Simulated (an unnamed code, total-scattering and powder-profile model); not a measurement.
# Cell from a noisy scan: CrFeSiN

Simulated profile: kinematic lines, pseudo-Voigt shape with a Gaussian part from the instrument and a Lorentzian part 0.9λ/(D cos θ) + 4ε tan θ from the sample; no absorption or asymmetry.

Set-up: X-rays of λ = 0.4592 Å; 2° to 20° in steps of 0.003°; instrument width H² = U tan²θ + V tan θ + W with U = 0.00154, V = -0.000113, W = 0.000177 deg²; strongest peak 30000 counts, Poisson noise, background 0.5 % of it at low angle. The phase is pure CrFeSiN. The structure is made up (other elements in a known structure type) and was relaxed with DFT (PBE) in that symmetry; it need not be stable. Peaks picked from the smoothed scan:

| 2θ (°) | height | FWHM (°) |
| --- | --- | --- |
| 2.225 | 3.0 | 0.047 |
| 4.445 | 23.8 | 0.052 |
| 8.896 | 3.2 | 0.062 |
| 10.823 | 19.0 | 0.065 |
| 11.050 | 8.9 | 0.054 |
| 12.723 | 100.0 | 0.068 |
| 13.362 | 15.0 | 0.067 |
| 14.025 | 6.1 | 0.069 |
| 17.224 | 14.1 | 0.077 |
| 18.800 | 18.5 | 0.083 |
| 19.029 | 3.9 | 0.051 |
| 19.330 | 1.2 | 0.068 |

Picked widths are read at half the prominence, so those of peaks with close neighbours or at the end of the range are artefacts.

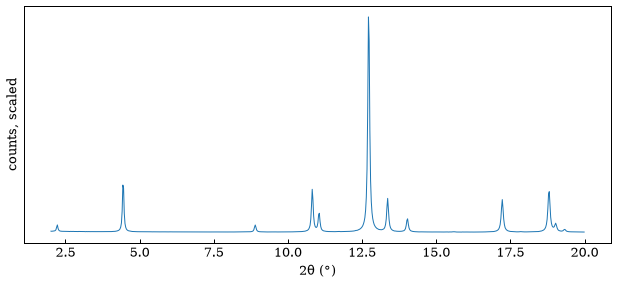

Q: What cell do the peaks give, and how far can it be trusted?

On hexagonal axes (1/d² = 4(h² + hk + k²)/(3a²) + l²/c²) the peaks free of neighbours at other d are 2.225° = 001, 4.445° = 002, 8.896° = 004, 10.823° = 100, 11.050° = 101, 12.723° = 103, 13.362° = 006, 14.025° = 014, 17.224° = 106, 18.800° = 110, 19.029° = 107. Least squares on the picked positions gives a = 2.8114 Å, c = 11.8408 Å, r.m.s. 0.0015° in 2θ. The other picked peaks are weak, overlap or lie at the end of the range, and are left out of the fit.

The simulation used a = 2.8114 Å, c = 11.8413 Å in P-3m1, with crystallites of 60 nm and microstrain 0.001; 12 lines above 0.2 % of the strongest lie in the range and 12 maxima were picked. The fitted edges miss the true ones by up to 0.0005 Å.

In the true structure no condition holds for general hkl: the lattice is primitive. The space group sets no further condition on zones or rows. Absences alone leave P3, P-3, P312, P321, P3m1, P31m, P-31m, P-3m1, P6, P-6, P6/m, P622, P6mm, P-6m2, P-62m and P6/mmm; intensities must choose among them.

The run (unnamed code, cell relaxation, PBE, spin-polarised, CrFeSiN, 8 atoms, k-mesh 11×11×3, cutoff 420 eV) took 86 s on 4 threads of Intel Xeon Platinum 8581C at 2.10GHz (Emerald Rapids), shared host.

[A formula made up here can match a known compound.]
